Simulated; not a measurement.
Run report: PtSe₂, geometry relaxation (part 1 of 3)

PtSe₂ (slab, 6 atoms in the cell), computed with DFT PBE+D3(BJ), scalar-relativistic, plane waves, PAW, PAW set soft_1, no spin polarisation.

The input holds or restrains some coordinates. Forces given for the steps count only the free coordinates.

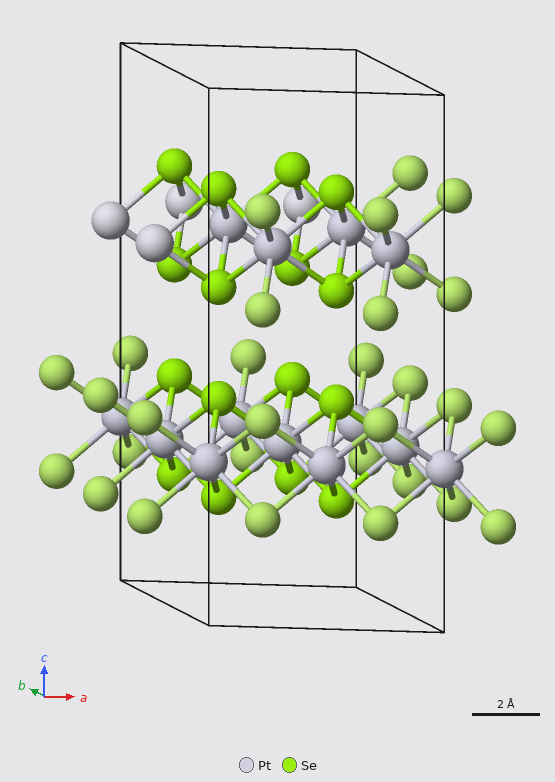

The structure as given in the input (ball-and-stick view of the 2 × 2 repeat of the cell, with the vacuum cut short, seen slightly off an axis; neighbours outside the cell are drawn fainter). An atom can appear more than once, as a periodic image.

Input file
```yaml
crystal:
  lattice:
    - [3.5659183294, 0.0, 0.0]
    - [-1.7829591647, 3.0881758611, 0.0]
    - [0.0, 0.0, 23.5292622539]
  atoms:
    - { symbol: Pt, position: [0.0, 0.0, 0.2553125338] }
    - { symbol: Se, position: [0.3333333333, 0.6666666667, 0.3193738523] }
    - { symbol: Se, position: [0.3333333333, 0.6666666667, 0.1912512152] }
    - { symbol: Pt, position: [0.6666666667, 1.3333333333, 0.5282760911] }
    - { symbol: Se, position: [0.3333333333, 0.6666666667, 0.5923374096] }
    - { symbol: Se, position: [0.3333333333, 0.6666666667, 0.4642147726] }
basis:
  ecutwfc: 420
kpoints:
  mp_grid: { grid: [9, 9, 1] }
hamiltonian:
  xc: pbe
  pseudopotentials: { kind: paw, paw: { folder: soft_1 } }
  dispersion: d3bj
scf:
  occupations: { method: gaussian, width: 0.1 }
output:
  forces: true
  eigenvalues: true
  write_density: true
  write_potential: true
  elf: true
  volumetric_format: npy
relax:
  adjacent_minimum: "off"
  f_tol: 0.003
  max_steps: 20
  constraints: [{ site: 2 }, { sites: [0, 1, 3, 4, 5], fix: xy }]
efield:
  axis: 3
  dipole_correction: true
  ramp_width: 0.04
```

Run on 2 threads of Arm Neoverse V1, 24 GiB of memory available, shared host.

Launch command:
```bash
dft run input.yaml --threads 2 --pin off --max-ram 6144MiB --backend cpu --events-out ev --progress --plain --runs-dir out
```

The program's output
```
Engine: dft, aarch64-unknown-linux-gnu
Pseudopotentials: kind: paw
Pseudopotential: Pt, paw, valence charge 18, recommended cutoff 420 eV (normal), [file]
Pseudopotential: Se, paw, valence charge 16, recommended cutoff 420 eV (normal), [file]
Functional definition: PBE
  parameter kappa = 0.804
  parameter beta = 0.06672455060314922
  exchange = pbe_x(kappa = kappa, mu = beta*pi^2/3)
  correlation = pbe_c(beta = beta)
Crystal: 6 atoms, lattice volume = 259.109 Å³
Basis set: ecut = 420 eV, 5017 PW (Γ), exchange–correlation on 48×48×320 points (8 copies of the dense FFT grid, shifted against one another)
Bands: 60, of which v1, the nominal top of the filled ones, is band 50 counted from 1 (49 counted from 0)
Symmetry: 6 space group operations
k-points: 12 of 81 (time reversal used)
Non-local potential: Pt, projectors of the file, l = 0: 3, l = 1: 2, l = 2: 2, l = 3: 1
Non-local potential: Se, projectors of the file, l = 0: 2, l = 1: 2, l = 2: 3, l = 3: 1
PAW form: soft (Blöchl's): semilocal exchange-correlation on the pseudo side does not see the compensation charge
PAW one-centre angular grid: Pt, 590 points (default); XC on 64 Gauss nodes
PAW one-centre angular grid: Se, 590 points (default); XC on 64 Gauss nodes
Initial density: superposition of atomic densities (neutral atoms: chi_scale 0, normalization atom)
Initial wavefunctions: pseudopotential atomic-orbital guess
Functional: x = pbe(κ = 0.804, μ = 0.2195149727645171), c = pbe(β = 0.06672455060314922)
SCF iter   1: F=—  HF=-46928.682952 eV  |F-HF|=—  |Δ(HF+E_count)|=         —  Δρ=4.61e-2  dr2=6.07e0  ethr=3.10e-3  p=0.000 e·Å  D=2.78e-6 V/Å  ΔV_dip=-0.00 eV  dr2_dipole=9.95e-7  V_vac-E_F(+/−)=4.57/4.57 eV  ⟨swp⟩=7.2  Hψ=2752  notcnv=0  defer=5
efield: sawtooth ramp at fractional position 0.8718 (placed from the atoms, in the widest stretch of the axis that holds none; the zero of the levels goes with the place), width 0.0400; the density the first Hamiltonian is built on has a dipole p = 0.000 e·Å; the dipole correction subtracts the counter field D = 2.78e-6 V/Å, which shifts the + side's vacuum level by -0.00 eV against the − side's; the planar-averaged density in the ramp window peaks in size at 4.1e-6 e/Å³
preconditioner: auto → LDOS  [metal: Δε(μ)=0.053 eV  Ē_g=9.055 eV  σ=0.100 eV  W_gap=0.29  n_scr=70 (ndim 8)  ℏωp=15.3 eV  f_vac=0.483  D(μ)=3.16/eV (n_scr^D=10)  β→1.0]
SCF iter   2: F=—  HF=-46927.994161 eV  |F-HF|=—  |Δ(HF+E_count)|=   6.89e-1  Δρ=2.24e-2  dr2=1.23e0  ethr=3.10e-3  p=-0.001 e·Å  D=-3.64e-4 V/Å  ΔV_dip=0.01 eV  dr2_dipole=1.69e-3  V_vac-E_F(+/−)=4.77/4.77 eV  ⟨swp⟩=2.8  Hψ=1520  notcnv=0  defer=37
SCF iter   3: F=—  HF=-46927.634603 eV  |F-HF|=—  |Δ(HF+E_count)|=   3.60e-1  Δρ=5.30e-3  dr2=9.95e-2  ethr=1.23e-3  p=0.000 e·Å  D=3.88e-5 V/Å  ΔV_dip=-0.00 eV  dr2_dipole=6.29e-7  V_vac-E_F(+/−)=4.82/4.82 eV  ⟨swp⟩=2.1  Hψ=1415  notcnv=0  defer=37
SCF iter   4: F=—  HF=-46927.606618 eV  |F-HF|=—  |Δ(HF+E_count)|=   2.80e-2  Δρ=1.16e-3  dr2=7.87e-3  ethr=9.95e-5  p=0.000 e·Å  D=9.18e-5 V/Å  ΔV_dip=-0.00 eV  dr2_dipole=8.07e-7  V_vac-E_F(+/−)=4.72/4.72 eV  ⟨swp⟩=2.4  Hψ=1318  notcnv=0  defer=38
SCF iter   5: F=—  HF=-46927.605604 eV  |F-HF|=—  |Δ(HF+E_count)|=   1.01e-3  Δρ=2.79e-4  dr2=2.31e-4  ethr=7.87e-6  p=-0.000 e·Å  D=-6.45e-6 V/Å  ΔV_dip=0.00 eV  dr2_dipole=2.56e-7  V_vac-E_F(+/−)=4.74/4.74 eV  ⟨swp⟩=2.0  Hψ=869  notcnv=0  defer=38
SCF iter   6: F=—  HF=-46927.605644 eV  |F-HF|=—  |Δ(HF+E_count)|=   3.99e-5  Δρ=5.33e-5  dr2=1.48e-5  ethr=2.31e-7  p=0.000 e·Å  D=2.52e-5 V/Å  ΔV_dip=-0.00 eV  dr2_dipole=1.12e-8  V_vac-E_F(+/−)=4.74/4.74 eV  ⟨swp⟩=2.2  Hψ=1038  notcnv=0  defer=38
SCF iter   7: F=—  HF=-46927.605669 eV  |F-HF|=—  |Δ(HF+E_count)|=   2.53e-5  Δρ=1.14e-5  dr2=3.56e-7  ethr=1.48e-8  p=-0.000 e·Å  D=-8.71e-6 V/Å  ΔV_dip=0.00 eV  dr2_dipole=4.38e-10  V_vac-E_F(+/−)=4.74/4.74 eV  ⟨swp⟩=2.4  Hψ=1168  notcnv=0  defer=38
iter 8 did not close the SCF: its close was put off until two iterations running show no level that it waits for move by more than its bar (scf_convergence_deferred on its scf_iter line)
SCF iter   8: F=-46927.605669 eV  HF=-46927.605669 eV  |F-HF|=3.81e-8  |Δ(HF+E_count)|=   1.60e-7  Δρ=3.33e-6  dr2=4.20e-8  ethr=2.25e-10  p=0.000 e·Å  D=4.98e-6 V/Å  ΔV_dip=-0.00 eV  dr2_dipole=1.66e-10  V_vac-E_F(+/−)=4.74/4.74 eV  ⟨swp⟩=19.2  Hψ=6318  notcnv=0
iter 9 did not close the SCF: its close was put off until two iterations running show no level that it waits for move by more than its bar (scf_convergence_deferred on its scf_iter line)
SCF iter   9: F=-46927.605669 eV  HF=-46927.605669 eV  |F-HF|=2.29e-9  |Δ(HF+E_count)|=   5.35e-8  Δρ=9.75e-7  dr2=4.71e-9  ethr=4.20e-11  p=0.000 e·Å  D=5.85e-7 V/Å  ΔV_dip=-0.00 eV  dr2_dipole=9.15e-13  V_vac-E_F(+/−)=4.74/4.74 eV  ⟨swp⟩=9.7  Hψ=5044  notcnv=0
SCF iter  10: F=-46927.605669 eV  HF=-46927.605669 eV  |F-HF|=1.24e-10  |Δ(HF+E_count)|=   4.41e-9  Δρ=3.23e-7  dr2=5.24e-10  ethr=4.71e-12  p=0.000 e·Å  D=1.78e-6 V/Å  ΔV_dip=-0.00 eV  dr2_dipole=7.73e-12  V_vac-E_F(+/−)=4.74/4.74 eV  ⟨swp⟩=7.3  Hψ=4619  notcnv=0
SCF 1 converged in 10 iterations: F = -46927.605669 eV  dr2 = 5.24e-10
  greatest PAW one-centre occupation: 1.000 electrons in one spin orbital (limit 2), on the Pt atom at site 0 (counted from 0), in its partial waves of l = 0
relax step   1: F+E_penalty+E_count = -46927.60566909 eV  Δ(F+E_penalty+E_count) = +0.000e0 eV  max|allowed force component| = 3.284e-1 eV/Å  Δτ_max = 0.0000 Å  (10 SCF iters, dr2 threshold 2.25e-7 eV, accepted)
Initial density: handed on by an earlier stage of this run
Initial wavefunctions: those handed on with the density
iter 1 solved again at ethr=1.75e-4 eV; its pass at ethr=3.10e-3 eV (dr2=1.75e-1 eV) is discarded
SCF iter   1: F=—  HF=-46927.673642 eV  |F-HF|=—  |Δ(HF+E_count)|=         —  Δρ=1.61e-2  dr2=1.74e-1  ethr=1.75e-4  p=-0.000 e·Å  D=-1.61e-5 V/Å  ΔV_dip=0.00 eV  dr2_dipole=9.09e-3  V_vac-E_F(+/−)=4.76/4.76 eV  ⟨swp⟩=1.2  Hψ=2631  notcnv=0  defer=37
efield: sawtooth ramp at fractional position 0.8718 (handed on by an earlier solve), width 0.0400; the density the first Hamiltonian is built on has a dipole p = -0.000 e·Å; the dipole correction subtracts the counter field D = -1.61e-5 V/Å, which shifts the + side's vacuum level by +0.00 eV against the − side's; the planar-averaged density in the ramp window peaks in size at 2.6e-5 e/Å³
preconditioner: auto → LDOS  [metal: Δε(μ)=0.063 eV  Ē_g=9.088 eV  σ=0.100 eV  W_gap=0.34  n_scr=70 (ndim 8)  ℏωp=15.3 eV  f_vac=0.486  D(μ)=2.98/eV (n_scr^D=10)  β→1.0]
SCF iter   2: F=—  HF=-46927.664786 eV  |F-HF|=—  |Δ(HF+E_count)|=   8.86e-3  Δρ=2.53e-3  dr2=5.01e-2  ethr=1.74e-4  p=0.002 e·Å  D=1.48e-3 V/Å  ΔV_dip=-0.03 eV  dr2_dipole=3.56e-3  V_vac-E_F(+/−)=4.81/4.85 eV  ⟨swp⟩=2.0  Hψ=1356  notcnv=0  defer=37
SCF iter   3: F=—  HF=-46927.659454 eV  |F-HF|=—  |Δ(HF+E_count)|=   5.33e-3  Δρ=9.07e-4  dr2=7.46e-3  ethr=5.01e-5  p=0.003 e·Å  D=2.10e-3 V/Å  ΔV_dip=-0.05 eV  dr2_dipole=1.49e-4  V_vac-E_F(+/−)=4.76/4.81 eV  ⟨swp⟩=2.0  Hψ=1263  notcnv=0  defer=37
SCF iter   4: F=—  HF=-46927.658589 eV  |F-HF|=—  |Δ(HF+E_count)|=   8.65e-4  Δρ=1.50e-4  dr2=2.03e-4  ethr=7.46e-6  p=0.001 e·Å  D=7.10e-4 V/Å  ΔV_dip=-0.02 eV  dr2_dipole=2.97e-5  V_vac-E_F(+/−)=4.80/4.81 eV  ⟨swp⟩=2.0  Hψ=883  notcnv=0  defer=37
SCF iter   5: F=—  HF=-46927.658607 eV  |F-HF|=—  |Δ(HF+E_count)|=   1.81e-5  Δρ=5.60e-5  dr2=1.57e-5  ethr=2.03e-7  p=0.001 e·Å  D=9.00e-4 V/Å  ΔV_dip=-0.02 eV  dr2_dipole=6.15e-8  V_vac-E_F(+/−)=4.80/4.82 eV  ⟨swp⟩=2.0  Hψ=983  notcnv=0  defer=37
iter 6 did not close the SCF: its close was put off until two iterations running show no level that it waits for move by more than its bar (scf_convergence_deferred on its scf_iter line)
SCF iter   6: F=-46927.658603 eV  HF=-46927.658604 eV  |F-HF|=2.62e-7  |Δ(HF+E_count)|=   3.63e-6  Δρ=1.03e-5  dr2=6.88e-7  ethr=6.74e-9  p=0.001 e·Å  D=8.27e-4 V/Å  ΔV_dip=-0.02 eV  dr2_dipole=3.86e-8  V_vac-E_F(+/−)=4.80/4.82 eV  ⟨swp⟩=20.2  Hψ=7529  notcnv=0
iter 7 did not close the SCF: its close was put off until two iterations running show no level that it waits for move by more than its bar (scf_convergence_deferred on its scf_iter line)
SCF iter   7: F=-46927.658604 eV  HF=-46927.658604 eV  |F-HF|=4.70e-8  |Δ(HF+E_count)|=   2.03e-7  Δρ=3.15e-6  dr2=2.26e-8  ethr=6.88e-10  p=0.001 e·Å  D=8.14e-4 V/Å  ΔV_dip=-0.02 eV  dr2_dipole=9.83e-10  V_vac-E_F(+/−)=4.80/4.82 eV  ⟨swp⟩=10.5  Hψ=5413  notcnv=0
SCF iter   8: F=-46927.658604 eV  HF=-46927.658604 eV  |F-HF|=2.53e-9  |Δ(HF+E_count)|=   5.52e-8  Δρ=8.33e-7  dr2=3.83e-9  ethr=2.26e-11  p=0.001 e·Å  D=8.14e-4 V/Å  ΔV_dip=-0.02 eV  dr2_dipole=1.22e-10  V_vac-E_F(+/−)=4.80/4.82 eV  ⟨swp⟩=9.2  Hψ=4781  notcnv=0
SCF 2 converged in 8 iterations: F = -46927.658604 eV  dr2 = 3.83e-9
  greatest PAW one-centre occupation: 1.000 electrons in one spin orbital (limit 2), on the Pt atom at site 3 (counted from 0), in its partial waves of l = 0
relax step   2: F+E_penalty+E_count = -46927.65860381 eV  Δ(F+E_penalty+E_count) = -5.293e-2 eV  max|allowed force component| = 1.519e-1 eV/Å  Δτ_max = 0.1923 Å  (8 SCF iters, dr2 threshold 6.74e-6 eV, accepted)
```
